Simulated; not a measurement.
**Molecular dynamics of Al$_{18}$Cu (part 1 of 3)**

Al$_{18}$Cu (slab, 19 atoms in the cell), computed with DFT PBE, scalar-relativistic, plane waves, PAW, PAW set soft_1, no spin polarisation.

The input holds or restrains some coordinates. It belongs to a series of runs on one base structure; here: dynamics from the start. Figures and captions count atoms from 1; the log counts them from 0 in places.

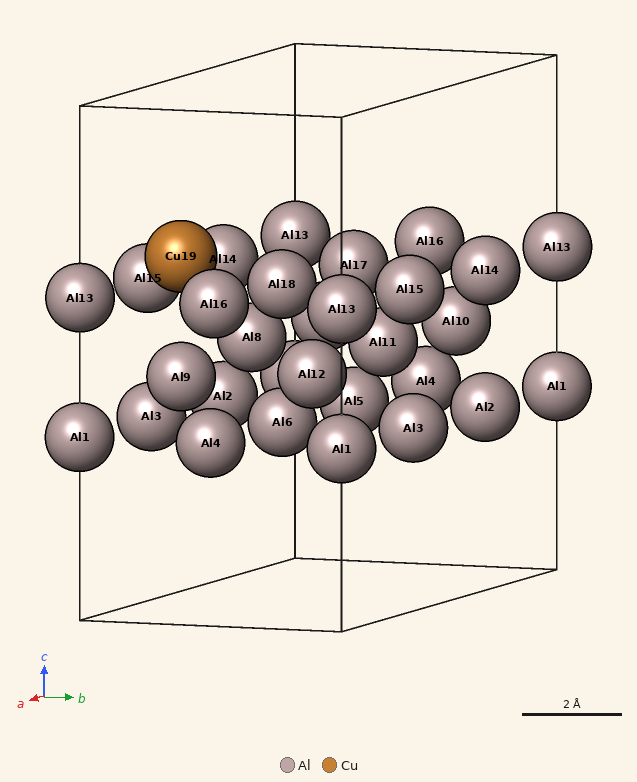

*The structure as given in the input (spheres-only view of the cell of the calculation, with the vacuum cut short, seen slightly off an axis; atoms are numbered from 1 in the order of the input). An atom can appear more than once, as a periodic image.*

Input file:
```yaml
accuracy: low
crystal:
  lattice:
    - [12.15, 0.0, 0.0]
    - [0.0, 5.727565, 0.0]
    - [0.0, 0.0, 15.863782]
  atoms:
    - { symbol: Al, position: [0.0, 0.0, 0.0630367] }
    - { symbol: Al, position: [0.3333333, 0.0, 0.0630367] }
    - { symbol: Al, position: [0.6666667, 0.0, 0.0630367] }
    - { symbol: Al, position: [0.0, 0.5, 0.0630367] }
    - { symbol: Al, position: [0.3333333, 0.5, 0.0630367] }
    - { symbol: Al, position: [0.6666667, 0.5, 0.0630367] }
    - { symbol: Al, position: [0.16153248, 0.25022914, 0.15605219] }
    - { symbol: Al, position: [0.50513448, 0.2502277, 0.15605222] }
    - { symbol: Al, position: [0.83333332, 0.25079231, 0.13171156] }
    - { symbol: Al, position: [0.16362807, 0.7501983, 0.15726254] }
    - { symbol: Al, position: [0.50303877, 0.75019919, 0.15726246] }
    - { symbol: Al, position: [0.83333349, 0.75067399, 0.14256457] }
    - { symbol: Al, position: [-0.00964496, -0.00598311, 0.24263741] }
    - { symbol: Al, position: [0.33333238, 0.00119953, 0.23980044] }
    - { symbol: Al, position: [0.67631283, -0.005984, 0.24263986] }
    - { symbol: Al, position: [-0.00952399, 0.50596691, 0.24242479] }
    - { symbol: Al, position: [0.3333344, 0.49781835, 0.23984786] }
    - { symbol: Al, position: [0.67619208, 0.50596555, 0.24242112] }
    - { symbol: Cu, position: [0.83333386, 0.25020849, 0.28719007] }
basis:
  ecutwfc: 420.0
kpoints:
  mp_grid: { grid: [2, 3, 1] }
hamiltonian:
  xc: pbe
  pseudopotentials: { kind: paw, paw: { folder: soft_1 } }
scf:
  occupations: { method: fermi_dirac, width: 0.1 }
  lower_state_search: "off"
md:
  timestep: 2
  n_steps: 130
  ensemble: nve
  temperature: 1400.0
  initial_velocities: maxwell_boltzmann
  seed: 839690
  constraints: [{ sites: [0, 1, 2, 3, 4, 5] }]
```

Machine: 2 threads of Arm Neoverse V1, 24 GiB of memory available, shared host.

Command:
```bash
dft run input.yaml --threads 2 --pin off --max-ram 5120MiB --backend cpu --events-out ev --progress --plain --runs-dir out
```

What the program printed:
```
Warning: md: disabling space-group detection — thermal motion breaks the input geometry's symmetry, so no spatial operation reduces the k-mesh or symmetrises the density; time reversal is kept, so that k and −k are solved as one point where they differ and the mesh holds both, and exact exchange and, on two spinor components, a DFT+U term hold to it where the run has them: on two components no moment then forms, and a state that bears one, which a typed moment (crystal.atoms[].spin; refused beside efield: under a hybrid functional) reaches, can lie lower, under hf by electronvolts; crystal.symmetry.detect: false (a key that needs symmetry detection or time reversal refuses this as the deck is read) with time_reversal: false beside it drops time reversal too
Engine: dft, aarch64-unknown-linux-gnu
Pseudopotentials: kind: paw
Pseudopotential: Al, paw, valence charge 3, recommended cutoff 420 eV (normal), [file]
Pseudopotential: Cu, paw, valence charge 19, recommended cutoff 420 eV (normal), [file]
Functional definition: PBE
  parameter kappa = 0.804
  parameter beta = 0.06672455060314922
  exchange = pbe_x(kappa = kappa, mu = beta*pi^2/3)
  correlation = pbe_c(beta = beta)
Crystal: 19 atoms, lattice volume = 1103.959 Å³
Basis set: ecut = 420 eV, 21639 PW (Γ), exchange–correlation on 180×80×216 points (8 copies of the dense FFT grid, shifted against one another)
Bands: 56, of which v1, the nominal top of the filled ones, is band 37 counted from 1 (36 counted from 0)
Symmetry: 1 space group operations
k-points: 4 of 6 (time reversal used)
Non-local potential: Al, projectors of the file, l = 0: 2, l = 1: 2, l = 2: 1
Non-local potential: Cu, projectors of the file, l = 0: 3, l = 1: 2, l = 2: 3, l = 3: 1
PAW form: soft (Blöchl's): semilocal exchange-correlation on the pseudo side does not see the compensation charge
PAW one-centre angular grid: Al, 110 points (default); XC on 64 Gauss nodes
PAW one-centre angular grid: Cu, 590 points (default); XC on 64 Gauss nodes
Initial density: superposition of atomic densities (neutral atoms: chi_scale 0, normalization atom)
Initial wavefunctions: pseudopotential atomic-orbital guess
Functional: x = pbe(κ = 0.804, μ = 0.2195149727645171), c = pbe(β = 0.06672455060314922)
SCF iter   1: F=—  HF=-16297.901519 eV  |F-HF|=—  |Δ(HF+E_count)|=         —  Δρ=6.66e-2  dr2=5.75e1  ethr=3.10e-3  ⟨swp⟩=8.5  Hψ=1285  notcnv=0
preconditioner: auto → LDOS  [metal: Δε(μ)=0.091 eV  Ē_g=5.595 eV  σ=0.100 eV  W_gap=0.22  n_scr=108 (ndim 8)  ℏωp=9.0 eV  f_vac=0.495  D(μ)=9.79/eV (n_scr^D=32)  β→1.0]
SCF iter   2: F=—  HF=-16294.625701 eV  |F-HF|=—  |Δ(HF+E_count)|=    3.28e0  Δρ=2.19e-2  dr2=1.59e1  ethr=3.10e-3  ⟨swp⟩=4.8  Hψ=693  notcnv=0  defer=1
SCF iter   3: F=—  HF=-16292.274231 eV  |F-HF|=—  |Δ(HF+E_count)|=    2.35e0  Δρ=7.27e-3  dr2=8.38e-1  ethr=3.10e-3  ⟨swp⟩=4.8  Hψ=633  notcnv=0  defer=1
SCF iter   4: F=—  HF=-16292.326698 eV  |F-HF|=—  |Δ(HF+E_count)|=   5.25e-2  Δρ=3.51e-3  dr2=9.32e-2  ethr=1.15e-3  ⟨swp⟩=2.8  Hψ=415  notcnv=0  defer=1
SCF iter   5: F=—  HF=-16292.333676 eV  |F-HF|=—  |Δ(HF+E_count)|=   6.98e-3  Δρ=3.32e-3  dr2=7.07e-2  ethr=1.28e-4  ⟨swp⟩=2.2  Hψ=430  notcnv=0  defer=1
SCF iter   6: F=—  HF=-16292.333695 eV  |F-HF|=—  |Δ(HF+E_count)|=   1.86e-5  Δρ=1.01e-3  dr2=8.33e-3  ethr=9.68e-5  ⟨swp⟩=2.0  Hψ=292  notcnv=0  defer=1
SCF iter   7: F=—  HF=-16292.335245 eV  |F-HF|=—  |Δ(HF+E_count)|=   1.55e-3  Δρ=2.35e-4  dr2=4.36e-4  ethr=1.14e-5  ⟨swp⟩=2.0  Hψ=284  notcnv=0  defer=1
SCF iter   8: F=—  HF=-16292.335472 eV  |F-HF|=—  |Δ(HF+E_count)|=   2.28e-4  Δρ=3.54e-5  dr2=3.64e-5  ethr=5.97e-7  ⟨swp⟩=2.2  Hψ=377  notcnv=0  defer=1
SCF iter   9: F=—  HF=-16292.335422 eV  |F-HF|=—  |Δ(HF+E_count)|=   5.06e-5  Δρ=1.12e-5  dr2=2.78e-6  ethr=4.99e-8  ⟨swp⟩=2.2  Hψ=333  notcnv=0  defer=1
SCF iter  10: F=—  HF=-16292.335506 eV  |F-HF|=—  |Δ(HF+E_count)|=   8.45e-5  Δρ=1.83e-6  dr2=8.91e-8  ethr=3.81e-9  ⟨swp⟩=2.5  Hψ=357  notcnv=0  defer=1
SCF iter  11: F=-16292.335506 eV  HF=-16292.335506 eV  |F-HF|=3.55e-9  |Δ(HF+E_count)|=   7.61e-9  Δρ=5.80e-7  dr2=6.78e-9  ethr=2.60e-11  ⟨swp⟩=5.0  Hψ=813  notcnv=0
SCF 1 converged in 11 iterations: F = -16292.335506 eV  dr2 = 6.78e-9
  greatest PAW one-centre occupation: 1.000 electrons in one spin orbital (limit 2), on the Cu atom at site 18 (counted from 0), in its partial waves of l = 0
md step     0: t =     0.00 fs  T =  1400.0 K  F+E_penalty+E_count = -16292.33550619 eV  E_kin = 2.352532 eV  conserved = -16289.98297421 eV  (11 SCF iters)
Initial density: handed on by an earlier stage of this run
Initial wavefunctions: those handed on with the density
iter 1 solved again at ethr=8.43e-6 eV; its pass at ethr=3.10e-3 eV (dr2=6.16e-3 eV) is discarded
SCF iter   1: F=—  HF=-16292.327389 eV  |F-HF|=—  |Δ(HF+E_count)|=         —  Δρ=4.72e-4  dr2=5.70e-3  ethr=8.43e-6  ⟨swp⟩=2.5  Hψ=1183  notcnv=0
preconditioner: auto → LDOS  [metal: Δε(μ)=0.038 eV  Ē_g=5.617 eV  σ=0.100 eV  W_gap=0.10  n_scr=108 (ndim 8)  ℏωp=9.0 eV  f_vac=0.524  D(μ)=9.27/eV (n_scr^D=32)  β→1.0]
SCF iter   2: F=—  HF=-16292.326280 eV  |F-HF|=—  |Δ(HF+E_count)|=   1.11e-3  Δρ=2.20e-4  dr2=7.96e-4  ethr=7.81e-6  ⟨swp⟩=2.8  Hψ=361  notcnv=0
SCF iter   3: F=—  HF=-16292.326395 eV  |F-HF|=—  |Δ(HF+E_count)|=   1.15e-4  Δρ=2.76e-4  dr2=5.49e-4  ethr=1.09e-6  ⟨swp⟩=2.0  Hψ=369  notcnv=0
SCF iter   4: F=—  HF=-16292.326306 eV  |F-HF|=—  |Δ(HF+E_count)|=   8.85e-5  Δρ=9.43e-5  dr2=9.12e-5  ethr=7.53e-7  ⟨swp⟩=2.0  Hψ=331  notcnv=0
SCF iter   5: F=—  HF=-16292.326256 eV  |F-HF|=—  |Δ(HF+E_count)|=   5.04e-5  Δρ=4.07e-5  dr2=1.69e-5  ethr=1.25e-7  ⟨swp⟩=2.2  Hψ=278  notcnv=0
SCF iter   6: F=—  HF=-16292.326346 eV  |F-HF|=—  |Δ(HF+E_count)|=   9.01e-5  Δρ=9.09e-6  dr2=8.03e-7  ethr=2.31e-8  ⟨swp⟩=2.8  Hψ=391  notcnv=0
SCF iter   7: F=-16292.326346 eV  HF=-16292.326346 eV  |F-HF|=9.02e-9  |Δ(HF+E_count)|=   3.89e-8  Δρ=9.43e-7  dr2=1.51e-8  ethr=2.60e-11  ⟨swp⟩=4.0  Hψ=1013  notcnv=0
SCF 2 converged in 7 iterations: F = -16292.326346 eV  dr2 = 1.51e-8
md step     1: t =     2.00 fs  T =  1394.5 K  F+E_penalty+E_count = -16292.32634582 eV  E_kin = 2.343354 eV  conserved = -16289.98299158 eV  (7 SCF iters)
[... from here on the SCF iterations and repeated set-up lines of each step are left out, up to the last step ...]
md step     2: t =     4.00 fs  T =  1378.0 K  F+E_penalty+E_count = -16292.29847856 eV  E_kin = 2.315489 eV  conserved = -16289.98298970 eV  (8 SCF iters)
md step     3: t =     6.00 fs  T =  1350.4 K  F+E_penalty+E_count = -16292.25207114 eV  E_kin = 2.269104 eV  conserved = -16289.98296675 eV  (7 SCF iters)
md step     4: t =     8.00 fs  T =  1312.0 K  F+E_penalty+E_count = -16292.18765683 eV  E_kin = 2.204737 eV  conserved = -16289.98292010 eV  (8 SCF iters)
md step     5: t =    10.00 fs  T =  1263.6 K  F+E_penalty+E_count = -16292.10616665 eV  E_kin = 2.123318 eV  conserved = -16289.98284824 eV  (4 SCF iters)
md step     6: t =    12.00 fs  T =  1205.8 K  F+E_penalty+E_count = -16292.00895670 eV  E_kin = 2.026208 eV  conserved = -16289.98274874 eV  (3 SCF iters)
md step     7: t =    14.00 fs  T =  1139.7 K  F+E_penalty+E_count = -16291.89782445 eV  E_kin = 1.915203 eV  conserved = -16289.98262095 eV  (4 SCF iters)
md step     8: t =    16.00 fs  T =  1066.7 K  F+E_penalty+E_count = -16291.77500734 eV  E_kin = 1.792541 eV  conserved = -16289.98246629 eV  (2 SCF iters)
md step     9: t =    18.00 fs  T =   988.4 K  F+E_penalty+E_count = -16291.64315716 eV  E_kin = 1.660870 eV  conserved = -16289.98228760 eV  (3 SCF iters)
md step    10: t =    20.00 fs  T =   906.5 K  F+E_penalty+E_count = -16291.50528655 eV  E_kin = 1.523197 eV  conserved = -16289.98208994 eV  (7 SCF iters)
md step    11: t =    22.00 fs  T =   822.9 K  F+E_penalty+E_count = -16291.36468617 eV  E_kin = 1.382806 eV  conserved = -16289.98188016 eV  (3 SCF iters)
md step    12: t =    24.00 fs  T =   739.8 K  F+E_penalty+E_count = -16291.22481524 eV  E_kin = 1.243149 eV  conserved = -16289.98166655 eV  (3 SCF iters)
md step    13: t =    26.00 fs  T =   659.2 K  F+E_penalty+E_count = -16291.08917123 eV  E_kin = 1.107713 eV  conserved = -16289.98145784 eV  (3 SCF iters)
md step    14: t =    28.00 fs  T =   583.1 K  F+E_penalty+E_count = -16290.96114703 eV  E_kin = 0.979884 eV  conserved = -16289.98126336 eV  (3 SCF iters)
md step    15: t =    30.00 fs  T =   513.5 K  F+E_penalty+E_count = -16290.84388693 eV  E_kin = 0.862795 eV  conserved = -16289.98109187 eV  (2 SCF iters)
md step    16: t =    32.00 fs  T =   451.8 K  F+E_penalty+E_count = -16290.74015165 eV  E_kin = 0.759200 eV  conserved = -16289.98095120 eV  (2 SCF iters)
md step    17: t =    34.00 fs  T =   399.5 K  F+E_penalty+E_count = -16290.65220292 eV  E_kin = 0.671356 eV  conserved = -16289.98084692 eV  (3 SCF iters)
md step    18: t =    36.00 fs  T =   357.6 K  F+E_penalty+E_count = -16290.58171520 eV  E_kin = 0.600933 eV  conserved = -16289.98078239 eV  (3 SCF iters)
md step    19: t =    38.00 fs  T =   326.7 K  F+E_penalty+E_count = -16290.52972036 eV  E_kin = 0.548961 eV  conserved = -16289.98075908 eV  (2 SCF iters)
md step    20: t =    40.00 fs  T =   307.0 K  F+E_penalty+E_count = -16290.49658726 eV  E_kin = 0.515811 eV  conserved = -16289.98077618 eV  (7 SCF iters)
md step    21: t =    42.00 fs  T =   298.3 K  F+E_penalty+E_count = -16290.48203578 eV  E_kin = 0.501205 eV  conserved = -16289.98083106 eV  (3 SCF iters)
md step    22: t =    44.00 fs  T =   300.1 K  F+E_penalty+E_count = -16290.48518348 eV  E_kin = 0.504264 eV  conserved = -16289.98091909 eV  (2 SCF iters)
md step    23: t =    46.00 fs  T =   311.6 K  F+E_penalty+E_count = -16290.50461966 eV  E_kin = 0.523586 eV  conserved = -16289.98103394 eV  (3 SCF iters)
md step    24: t =    48.00 fs  T =   331.7 K  F+E_penalty+E_count = -16290.53850130 eV  E_kin = 0.557333 eV  conserved = -16289.98116837 eV  (3 SCF iters)
md step    25: t =    50.00 fs  T =   359.1 K  F+E_penalty+E_count = -16290.58466379 eV  E_kin = 0.603349 eV  conserved = -16289.98131479 eV  (2 SCF iters)
md step    26: t =    52.00 fs  T =   392.3 K  F+E_penalty+E_count = -16290.64073856 eV  E_kin = 0.659272 eV  conserved = -16289.98146616 eV  (2 SCF iters)
md step    27: t =    54.00 fs  T =   430.1 K  F+E_penalty+E_count = -16290.70426921 eV  E_kin = 0.722654 eV  conserved = -16289.98161570 eV  (3 SCF iters)
md step    28: t =    56.00 fs  T =   470.8 K  F+E_penalty+E_count = -16290.77281846 eV  E_kin = 0.791061 eV  conserved = -16289.98175732 eV  (3 SCF iters)
md step    29: t =    58.00 fs  T =   513.1 K  F+E_penalty+E_count = -16290.84405906 eV  E_kin = 0.862172 eV  conserved = -16289.98188710 eV  (2 SCF iters)
md step    30: t =    60.00 fs  T =   555.7 K  F+E_penalty+E_count = -16290.91584403 eV  E_kin = 0.933842 eV  conserved = -16289.98200173 eV  (7 SCF iters)
md step    31: t =    62.00 fs  T =   597.6 K  F+E_penalty+E_count = -16290.98625439 eV  E_kin = 1.004155 eV  conserved = -16289.98209938 eV  (3 SCF iters)
md step    32: t =    64.00 fs  T =   637.6 K  F+E_penalty+E_count = -16291.05362536 eV  E_kin = 1.071445 eV  conserved = -16289.98218050 eV  (3 SCF iters)
md step    33: t =    66.00 fs  T =   675.0 K  F+E_penalty+E_count = -16291.11655433 eV  E_kin = 1.134309 eV  conserved = -16289.98224563 eV  (3 SCF iters)
md step    34: t =    68.00 fs  T =   709.1 K  F+E_penalty+E_count = -16291.17389576 eV  E_kin = 1.191600 eV  conserved = -16289.98229551 eV  (3 SCF iters)
md step    35: t =    70.00 fs  T =   739.4 K  F+E_penalty+E_count = -16291.22474855 eV  E_kin = 1.242417 eV  conserved = -16289.98233126 eV  (2 SCF iters)
md step    36: t =    72.00 fs  T =   765.4 K  F+E_penalty+E_count = -16291.26844117 eV  E_kin = 1.286087 eV  conserved = -16289.98235389 eV  (3 SCF iters)
md step    37: t =    74.00 fs  T =   786.8 K  F+E_penalty+E_count = -16291.30451780 eV  E_kin = 1.322153 eV  conserved = -16289.98236444 eV  (3 SCF iters)
md step    38: t =    76.00 fs  T =   803.6 K  F+E_penalty+E_count = -16291.33272818 eV  E_kin = 1.350366 eV  conserved = -16289.98236262 eV  (2 SCF iters)
md step    39: t =    78.00 fs  T =   815.7 K  F+E_penalty+E_count = -16291.35302018 eV  E_kin = 1.370671 eV  conserved = -16289.98234882 eV  (3 SCF iters)
md step    40: t =    80.00 fs  T =   823.2 K  F+E_penalty+E_count = -16291.36553497 eV  E_kin = 1.383211 eV  conserved = -16289.98232370 eV  (8 SCF iters)
md step    41: t =    82.00 fs  T =   826.2 K  F+E_penalty+E_count = -16291.37060164 eV  E_kin = 1.388314 eV  conserved = -16289.98228740 eV  (3 SCF iters)
md step    42: t =    84.00 fs  T =   825.1 K  F+E_penalty+E_count = -16291.36872985 eV  E_kin = 1.386489 eV  conserved = -16289.98224101 eV  (2 SCF iters)
md step    43: t =    86.00 fs  T =   820.3 K  F+E_penalty+E_count = -16291.36059850 eV  E_kin = 1.378414 eV  conserved = -16289.98218499 eV  (3 SCF iters)
md step    44: t =    88.00 fs  T =   812.3 K  F+E_penalty+E_count = -16291.34703871 eV  E_kin = 1.364918 eV  conserved = -16289.98212062 eV  (3 SCF iters)
md step    45: t =    90.00 fs  T =   801.6 K  F+E_penalty+E_count = -16291.32901085 eV  E_kin = 1.346961 eV  conserved = -16289.98204963 eV  (2 SCF iters)
md step    46: t =    92.00 fs  T =   788.9 K  F+E_penalty+E_count = -16291.30757448 eV  E_kin = 1.325600 eV  conserved = -16289.98197461 eV  (3 SCF iters)
md step    47: t =    94.00 fs  T =   774.8 K  F+E_penalty+E_count = -16291.28385068 eV  E_kin = 1.301952 eV  conserved = -16289.98189896 eV  (3 SCF iters)
md step    48: t =    96.00 fs  T =   760.0 K  F+E_penalty+E_count = -16291.25897740 eV  E_kin = 1.277152 eV  conserved = -16289.98182541 eV  (2 SCF iters)
md step    49: t =    98.00 fs  T =   745.2 K  F+E_penalty+E_count = -16291.23405812 eV  E_kin = 1.252301 eV  conserved = -16289.98175747 eV  (3 SCF iters)
md step    50: t =   100.00 fs  T =   731.0 K  F+E_penalty+E_count = -16291.21010561 eV  E_kin = 1.228406 eV  conserved = -16289.98169914 eV  (7 SCF iters)
md step    51: t =   102.00 fs  T =   717.9 K  F+E_penalty+E_count = -16291.18798577 eV  E_kin = 1.206332 eV  conserved = -16289.98165349 eV  (3 SCF iters)
md step    52: t =   104.00 fs  T =   706.2 K  F+E_penalty+E_count = -16291.16836565 eV  E_kin = 1.186742 eV  conserved = -16289.98162329 eV  (3 SCF iters)
md step    53: t =   106.00 fs  T =   696.3 K  F+E_penalty+E_count = -16291.15167236 eV  E_kin = 1.170062 eV  conserved = -16289.98161030 eV  (3 SCF iters)
md step    54: t =   108.00 fs  T =   688.2 K  F+E_penalty+E_count = -16291.13806987 eV  E_kin = 1.156455 eV  conserved = -16289.98161448 eV  (3 SCF iters)
```
